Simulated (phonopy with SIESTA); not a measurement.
# Sc₂C: zone-centre modes as displacements

A single layer of Sc₂C with a hexagonal cell, 2.3 Å from its lowest to its highest nuclei. Drawn is one of the zone-centre modes. The arrows give direction and relative size of each atom's displacement. Modes computed with LDA in SIESTA and phonopy by finite displacements in a 1 × 1 × 1 supercell (15 × 15 × 1 k-points for the unit cell).

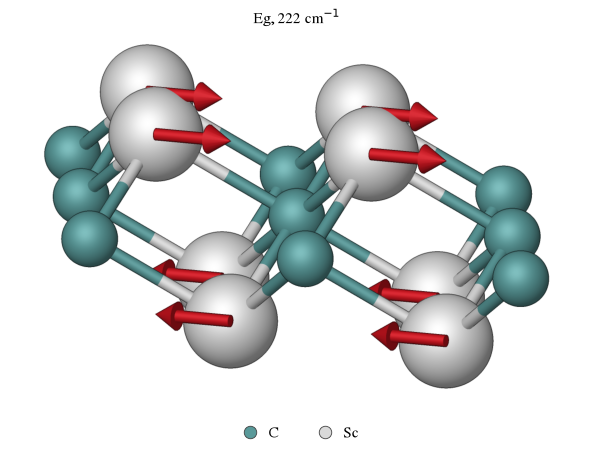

The Eg mode at 222 cm⁻¹ is twofold, so the motion can also point elsewhere; in it only Sc atoms move.

Measured cost: 3.6 min on 2 threads of AMD EPYC 9R14 (Zen 4), shared host (SIESTA, forces on displaced supercells, LDA, Sc2C, 3 atoms, k-mesh 15×15×1, basis DZP, supercell 1×1×1).
